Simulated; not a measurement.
# AlClH6OSi2: molecular dynamics, part 2 of 2

The plan is to follow the molecule's vibrations and see whether its bonds hold. The start is relaxed first. Runs: 150 steps of 0.5 fs under a Langevin thermostat at 700 K; 40 steps of 2 fs at constant energy, with velocities drawn for 200 K. SMILES of the start: O[SiH]([SiH3])[AlH][Cl].

RKS LDA/6-31G. Earlier steps stand in the parts before.

## 7. Positions and forces

Positions (Å) and forces (eV/Å):

```xyz
11
time_fs=9.5 T=444 dE=0.3354
O    -1.130    1.712   -0.365    0.296   -0.673    0.432
Si   -0.699    0.018   -0.099   -0.569   -0.757    0.439
Si    0.640   -0.938   -1.739    0.715    0.833   -0.909
Al    0.220   -0.074    2.229   -0.187    0.963   -0.477
Cl    0.201    2.193    2.669   -0.011   -0.661   -0.105
H    -0.819    2.225    0.438   -0.169    0.370   -0.163
H    -1.900   -1.000   -0.034    0.203    0.702   -0.034
H     0.118   -0.596   -3.171    0.144   -0.117    0.628
H     2.046   -0.179   -1.626   -0.787   -0.932   -0.116
H     0.576   -2.474   -1.648    0.301    0.403    0.176
H     0.716   -0.978    3.446    0.065   -0.132    0.128
11
time_fs=19.0 T=489 dE=0.4576
O    -1.177    1.733   -0.309    0.552    0.016    0.975
Si   -0.671    0.050   -0.141    0.328    0.136    0.987
Si    0.677   -0.915   -1.763   -0.757    0.003    0.237
Al    0.141   -0.143    2.269   -0.016    1.005   -0.330
Cl    0.175    2.180    2.656   -0.043   -0.874   -0.060
H    -0.881    2.325    0.486   -0.328   -0.760   -0.970
H    -1.763   -0.958   -0.128   -0.969   -0.072    0.013
H     0.296   -0.406   -3.082   -0.233    0.212   -0.838
H     2.014   -0.514   -1.468    1.756    0.418    0.160
H     0.631   -2.411   -1.736   -0.204   -0.273    0.119
H     0.549   -1.053    3.576   -0.086    0.188   -0.295
11
time_fs=28.0 T=505 dE=0.5329
O    -1.204    1.712   -0.244    0.555    1.330    0.924
Si   -0.648    0.078   -0.158   -1.323   -0.949    1.284
Si    0.715   -0.886   -1.772    1.924    0.160    0.262
Al    0.054   -0.174    2.292   -0.102    1.133   -0.827
Cl    0.155    2.126    2.641   -0.055   -0.640    0.037
H    -0.947    2.391    0.500   -0.156   -1.265   -1.167
H    -2.011   -0.735   -0.225    0.731    0.281   -0.058
H     0.422   -0.116   -3.074    0.235   -0.478    0.181
H     2.305   -0.774   -1.307   -1.560    0.107   -0.627
H     0.550   -2.421   -1.777   -0.291    0.488   -0.153
H     0.378   -1.003    3.616    0.042   -0.165    0.145
11
time_fs=37.5 T=611 dE=0.4896
O    -1.223    1.702   -0.190    0.734    2.210    1.197
Si   -0.642    0.088   -0.143    0.026   -0.371    0.486
Si    0.789   -0.835   -1.784   -1.649    0.274   -0.077
Al   -0.028   -0.167    2.280    0.027    0.011   -0.178
Cl    0.120    2.045    2.619    0.051    0.081    0.274
H    -0.904    2.383    0.527   -0.275   -1.132   -1.283
H    -2.016   -0.425   -0.351   -0.422   -1.065   -0.232
H     0.714   -0.032   -3.048   -0.231   -0.020   -0.304
H     2.176   -0.894   -1.476    1.776   -0.122    0.622
H     0.246   -2.244   -1.899    0.019   -0.015   -0.175
H     0.255   -1.048    3.637   -0.057    0.149   -0.332
11
time_fs=47.0 T=661 dE=0.4916
O    -1.214    1.729   -0.166    1.385    1.117    1.219
Si   -0.631    0.072   -0.105   -0.547   -0.405   -0.937
Si    0.851   -0.773   -1.816    0.283    0.206    0.399
Al   -0.106   -0.162    2.244   -0.030   -0.300   -0.540
Cl    0.096    1.963    2.608    0.215    1.009    0.488
H    -0.658    2.361    0.481   -1.222   -1.174   -1.302
H    -1.884   -0.749   -0.506    0.282    0.234    0.187
H     0.894   -0.008   -3.124   -0.016    0.243    0.130
H     2.356   -0.969   -1.352   -1.012   -0.200   -0.303
H    -0.034   -1.968   -2.189    0.579   -0.239    0.161
H     0.130   -0.987    3.544    0.083   -0.491    0.496
11
time_fs=56.0 T=518 dE=0.6756
O    -1.192    1.740   -0.161    0.921    0.349    0.465
Si   -0.649    0.046   -0.082    0.472    0.235   -1.684
Si    0.886   -0.694   -1.837   -0.281   -0.081    0.187
Al   -0.193   -0.163    2.190    0.368   -1.197    1.159
Cl    0.067    1.924    2.602    0.290    1.244    0.623
H    -0.575    2.408    0.358   -1.177   -1.351   -0.814
H    -1.606   -1.018   -0.578   -0.768    0.452    0.133
H     1.039    0.180   -3.085    0.192    0.138    0.416
H     2.200   -1.215   -1.243   -0.115    0.136   -0.303
H     0.095   -1.862   -2.437    0.212   -0.059    0.245
H     0.036   -1.092    3.527   -0.113    0.135   -0.428
11
time_fs=65.5 T=730 dE=0.4689
O    -1.167    1.712   -0.204    0.808    1.092    0.602
Si   -0.668    0.022   -0.123    0.096    0.104   -1.540
Si    0.913   -0.610   -1.849   -0.558   -0.426    0.568
Al   -0.279   -0.178    2.156    0.370   -0.184    0.395
Cl    0.047    1.931    2.607    0.186    0.611    0.515
H    -0.622    2.429    0.343   -1.116   -1.813   -0.996
H    -1.799   -0.941   -0.502   -0.208    0.467    0.018
H     1.322    0.493   -2.765    0.068    0.271   -0.197
H     2.096   -1.282   -1.245    0.601    0.046    0.296
H     0.347   -1.800   -2.603   -0.248    0.198   -0.160
H    -0.146   -1.192    3.338    0.002   -0.363    0.497
11
time_fs=75.0 T=632 dE=0.5503
O    -1.167    1.669   -0.269    1.165    2.215    1.438
Si   -0.691    0.000   -0.203   -0.933   -0.065   -0.765
Si    0.923   -0.533   -1.854    1.715   -0.467    0.785
Al   -0.354   -0.190    2.140    0.325   -0.489    0.624
Cl    0.036    1.955    2.629    0.024   -0.093    0.277
H    -0.669    2.318    0.411   -1.042   -1.387   -1.533
H    -2.120   -0.528   -0.451    0.462   -0.484   -0.161
H     1.577    0.786   -2.392   -0.497   -0.648    0.113
H     2.181   -1.270   -1.074   -1.162    0.645   -0.698
H     0.524   -1.553   -2.920   -0.066    0.328    0.065
H    -0.394   -1.368    3.290    0.009    0.446   -0.144
```

Reading of run 1. Against a set 700 K the second half averages 638 K with a spread of 88 K. The bonds all hold.

## 8. Run 2

40 steps of 2 fs at constant energy, with velocities drawn for 200 K, from the relaxed start.

input.yaml reads:

```yaml
crystal:
  periodic: [false, false, false]
  atoms:
    - { symbol: O, position_ang: [-1.072398, 1.66131, -0.393083] }
    - { symbol: Si, position_ang: [-0.743489, -0.014348, -0.054102] }
    - { symbol: Si, position_ang: [0.61295, -0.946095, -1.726169] }
    - { symbol: Al, position_ang: [0.274521, 0.011433, 2.169609] }
    - { symbol: Cl, position_ang: [0.215661, 2.178051, 2.679615] }
    - { symbol: H, position_ang: [-0.870789, 2.32235, 0.317013] }
    - { symbol: H, position_ang: [-2.049067, -0.80346, -0.020592] }
    - { symbol: H, position_ang: [-0.019075, -0.818942, -3.095971] }
    - { symbol: H, position_ang: [1.982118, -0.297467, -1.742909] }
    - { symbol: H, position_ang: [0.790626, -2.420214, -1.404163] }
    - { symbol: H, position_ang: [0.944241, -0.929619, 3.291254] }
basis:
  gaussian: { orbitals: "6-31G" }
hamiltonian:
  xc: lda
md:
  timestep: 2.0
  n_steps: 40
  ensemble: nve
  temperature: 200.0
  initial_velocities: maxwell_boltzmann
  seed: 514681
scf:
  lower_state_search: "off"
```

Started as:

```
$ dft run input.yaml --threads 1 --pin off --max-ram 2048MiB --backend cpu --events-out ev --progress --plain --runs-dir out
```

Log (excerpt; [...] marks lines left out):

```text
Warning: RAYON_NUM_THREADS=1 ignored (pool sized by the plan → 1); use --threads N
[...]
Functional definition: SPW92
[...]
881 factors; integrals over basis functions are off by at most 1.8e-4 eV
[...]
mean field -36868.51271578 eV, -1354.8928519295 hartree, gradient 5.3e-6 eV, S^2 0.000000; 0 other end points of the search recorded, 0 dependent functions left out
[...]
reference -36868.51276505 eV, -1354.8928537400 hartree; 36, 36 occupied and 37, 37 virtual orbitals, 881 factors
md step     0: t =     0.00 fs  T =   200.0 K  F+E_penalty+E_count = -36868.51271578 eV  E_kin = 0.232668 eV  conserved = -36868.28004778 eV  (16 SCF iters)
[...]
md step    10: t =    20.00 fs  T =   106.4 K  F+E_penalty+E_count = -36868.39780147 eV  E_kin = 0.123831 eV  conserved = -36868.27397046 eV  (20 SCF iters)
[...]
Atom 2 at     0.650155    -0.925362    -1.571296 Å, force    -0.110819     0.202350    -0.187327 eV/Å
Atom 3 at     0.370546     0.029951     2.036297 Å, force     0.010336     0.084084     0.024459 eV/Å
Atom 4 at     0.205606     2.143945     2.705315 Å, force    -0.016054     0.016455     0.009408 eV/Å
Atom 5 at    -1.019432     2.345977     0.254315 Å, force    -0.009462    -0.601421    -0.636420 eV/Å
Atom 6 at    -2.215519    -0.781015    -0.127549 Å, force    -0.136924    -0.005971     0.028633 eV/Å
Atom 7 at     0.371177    -0.320261    -2.918615 Å, force     0.006453     0.160542    -0.178343 eV/Å
Atom 8 at     2.118495    -0.706559    -1.252358 Å, force    -0.085882     0.113319     0.152106 eV/Å
Atom 9 at     0.471624    -2.395626    -1.760098 Å, force    -0.086758    -0.458147     0.109123 eV/Å
Atom 10 at     1.560211    -0.794290     2.755466 Å, force    -0.121588    -0.035152     0.010319 eV/Å
Dipole moment:    -0.067439    -0.600812     0.148252 e Å
Checks for a lower state left out: stability, starts, cluster_reference, orbital_swaps, neighbouring_geometries, increment
```

Wall time 1.7 min (1 thread of Intel Xeon at 2.80GHz (Skylake/Cascade Lake), shared host); peak memory 0.13 GiB.

## 9. The trajectory

One step in 3; energies are changes from step 0:

```csv
time (fs),T (K),potential energy change (meV/atom),total energy change (meV/atom)
0.0,200,0.0,0.00
6.0,153,5.5,0.51
12.0,103,10.8,0.51
18.0,108,10.0,0.28
24.0,110,10.1,0.59
30.0,107,10.0,0.26
36.0,107,10.2,0.36
42.0,99,11.3,0.58
48.0,91,11.7,0.20
54.0,77,13.5,0.47
60.0,80,12.9,0.21
66.0,72,14.0,0.39
72.0,61,15.3,0.53
78.0,74,13.4,0.16
80.0,77,13.6,0.55
```

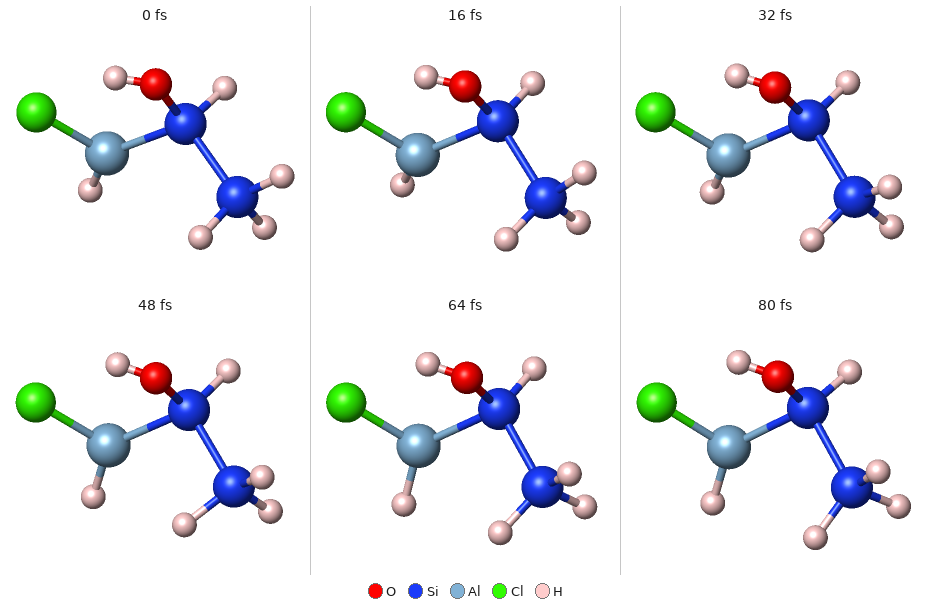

Six frames of the run, seen from a free direction. Sticks join atoms within a bonding distance in each frame.

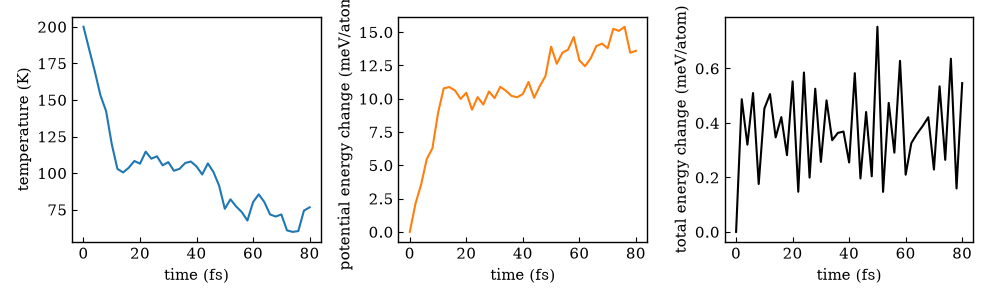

Time series of the run, each on its own scale.

## 10. Frames from the trajectory

Positions (Å) and forces (eV/Å):

```xyz
11
time_fs=10.0 T=120 dE=0.0983
O    -1.038    1.652   -0.389   -0.041    0.714    0.340
Si   -0.803   -0.032   -0.060    0.447   -0.157    0.256
Si    0.640   -0.942   -1.707   -0.871   -0.183    0.174
Al    0.304    0.025    2.126   -0.314   -0.046    0.088
Cl    0.214    2.179    2.691    0.036    0.013   -0.057
H    -0.892    2.317    0.354   -0.098   -0.517   -0.486
H    -2.134   -0.789    0.080    0.177    0.059   -0.143
H    -0.081   -0.667   -3.024    0.337   -0.130    0.023
H     2.009   -0.309   -1.626    0.015   -0.060   -0.052
H     0.660   -2.453   -1.405    0.161    0.348   -0.188
H     0.834   -0.934    3.298    0.151   -0.040    0.045
11
time_fs=20.0 T=106 dE=0.1149
O    -1.012    1.653   -0.392   -0.094    0.561    0.524
Si   -0.844   -0.051   -0.060    0.898    0.254    0.075
Si    0.642   -0.936   -1.680   -0.530    0.370    0.076
Al    0.324    0.036    2.088   -0.284   -0.299    0.563
Cl    0.214    2.180    2.701    0.040   -0.040   -0.122
H    -0.920    2.286    0.394   -0.068   -0.529   -0.652
H    -2.163   -0.776    0.064   -0.165   -0.123   -0.086
H     0.081   -0.602   -3.036    0.055   -0.011   -0.205
H     2.037   -0.369   -1.544   -0.011    0.021    0.071
H     0.671   -2.420   -1.513    0.086   -0.390    0.034
H     0.835   -0.941    3.300    0.073    0.185   -0.277
11
time_fs=30.0 T=107 dE=0.1104
O    -0.995    1.655   -0.399   -0.139    0.037    0.275
Si   -0.861   -0.064   -0.058    0.288    0.302   -0.119
Si    0.626   -0.927   -1.655    0.281   -0.206   -0.417
Al    0.332    0.042    2.064   -0.428    0.166    0.141
Cl    0.215    2.180    2.707    0.009   -0.138   -0.169
H    -0.949    2.265    0.395   -0.003   -0.209   -0.351
H    -2.205   -0.796   -0.041    0.107    0.072    0.020
H     0.335   -0.578   -3.106   -0.149    0.058    0.132
H     2.039   -0.417   -1.400   -0.123    0.048    0.120
H     0.745   -2.449   -1.616   -0.133    0.114    0.154
H     0.957   -0.888    3.178    0.289   -0.245    0.215
11
time_fs=40.0 T=105 dE=0.1139
O    -0.987    1.645   -0.407   -0.130   -0.349   -0.390
Si   -0.866   -0.066   -0.059   -0.151    0.211   -0.224
Si    0.617   -0.922   -1.641    0.472   -0.305   -0.174
Al    0.329    0.046    2.053    0.269   -0.362    0.626
Cl    0.217    2.176    2.709   -0.036   -0.131   -0.121
H    -0.969    2.273    0.346    0.017    0.286    0.308
H    -2.215   -0.783   -0.127    0.054    0.080    0.146
H     0.469   -0.499   -3.097   -0.147    0.011    0.202
H     1.971   -0.418   -1.160    0.043   -0.014   -0.096
H     0.717   -2.456   -1.593   -0.133    0.294    0.054
H     1.239   -0.900    3.062   -0.259    0.279   -0.331
11
time_fs=50.0 T=76 dE=0.1530
O    -0.987    1.633   -0.421   -0.107   -0.419   -0.886
Si   -0.873   -0.060   -0.067   -0.066    0.109    0.100
Si    0.623   -0.921   -1.629    0.130    0.419    0.544
Al    0.330    0.044    2.056   -0.115    0.139   -0.226
Cl    0.217    2.169    2.708   -0.067   -0.071   -0.031
H    -0.975    2.282    0.295    0.010    0.699    0.765
H    -2.227   -0.732   -0.092   -0.175   -0.096    0.063
H     0.460   -0.384   -3.015   -0.039   -0.005   -0.235
H     1.925   -0.437   -1.014    0.178   -0.078   -0.245
H     0.591   -2.406   -1.521    0.040   -0.464   -0.127
H     1.430   -0.807    2.809    0.210   -0.233    0.280
11
time_fs=60.0 T=80 dE=0.1417
O    -0.992    1.639   -0.446   -0.076   -0.032   -0.379
Si   -0.886   -0.053   -0.070   -0.217    0.011    0.427
Si    0.634   -0.916   -1.605    0.010   -0.240    0.021
Al    0.335    0.041    2.057    0.517   -0.221   -0.125
Cl    0.215    2.160    2.706   -0.085    0.025    0.040
H    -0.979    2.290    0.285   -0.010    0.308    0.306
H    -2.270   -0.711    0.000    0.183   -0.003   -0.117
H     0.424   -0.329   -2.989    0.027   -0.132    0.059
H     2.014   -0.530   -1.082   -0.082   -0.074   -0.126
H     0.500   -2.442   -1.570    0.112    0.234   -0.126
H     1.619   -0.778    2.681   -0.379    0.124    0.019
11
time_fs=70.0 T=72 dE=0.1517
O    -1.003    1.658   -0.476   -0.091    0.168    0.421
Si   -0.903   -0.043   -0.059    0.297    0.266    0.366
Si    0.644   -0.915   -1.580   -0.225   -0.479   -0.657
Al    0.350    0.034    2.051    0.033    0.153   -0.324
Cl    0.211    2.152    2.705   -0.076    0.031    0.040
H    -0.991    2.311    0.284   -0.018   -0.290   -0.360
H    -2.255   -0.738   -0.003    0.025   -0.024   -0.148
H     0.397   -0.352   -2.971    0.005    0.040    0.120
H     2.094   -0.664   -1.237    0.018    0.121    0.190
H     0.486   -2.432   -1.723    0.006    0.180    0.148
H     1.619   -0.736    2.649    0.025   -0.166    0.203
11
time_fs=80.0 T=77 dE=0.1496
O    -1.019    1.670   -0.500   -0.113    0.315    0.789
Si   -0.909   -0.025   -0.038    0.664    0.209   -0.121
Si    0.650   -0.925   -1.571   -0.111    0.202   -0.187
Al    0.370    0.030    2.036    0.010    0.084    0.025
Cl    0.206    2.144    2.705   -0.016    0.017    0.009
H    -1.019    2.346    0.254   -0.009   -0.601   -0.636
H    -2.216   -0.781   -0.128   -0.137   -0.006    0.029
H     0.371   -0.320   -2.919    0.006    0.161   -0.178
H     2.119   -0.707   -1.252   -0.086    0.113    0.152
H     0.472   -2.396   -1.760   -0.087   -0.458    0.109
H     1.560   -0.794    2.756   -0.122   -0.035    0.010
```

Reading of run 2. The temperature starts at 200 K and averages 80 K in the second half, where it ranges from 60 to 107 K; a mean near half the start is what vibrations about a minimum give, since they share energy equally between motion and strain. The total energy strays from its start by at most 0.75 meV/atom, 7.1 % of the mean kinetic energy, which is poor: the step of 2 fs is too long for the fastest motion. The bonding pattern survives the run.

## 11. Results

What follows sums up all 2 parts.

| quantity | value |
| --- | --- |
| relaxation of the start | 26 moves, 0.772 eV lower |
| run 1: length | 150 steps of 0.5 fs |
| run 1: temperature, first and last step | 636 and 632 K |
| run 1: temperature, second half | mean 638 K, from 457 to 841 K |
| run 1: potential energy, second half | +47 meV/atom from this run's first step |
| run 1: bonds formed or broken | 0 |
| run 2: length | 40 steps of 2 fs |
| run 2: temperature, first and last step | 200 and 77 K |
| run 2: temperature, second half | mean 80 K, from 60 to 107 K |
| run 2: potential energy, second half | +13 meV/atom from this run's first step |
| run 2: largest change of the total energy | 0.75 meV/atom |
| run 2: bonds formed or broken | 0 |

What this shows: Mean temperatures of the second halves: 638 K, 80 K. No bond formed or broke in any run. A run of 80 fs with 11 atoms shows the motion but fixes no equilibrium value. The nuclei move classically, without zero-point motion, which matters most for hydrogen. The basis is very small, so the numbers are rough.
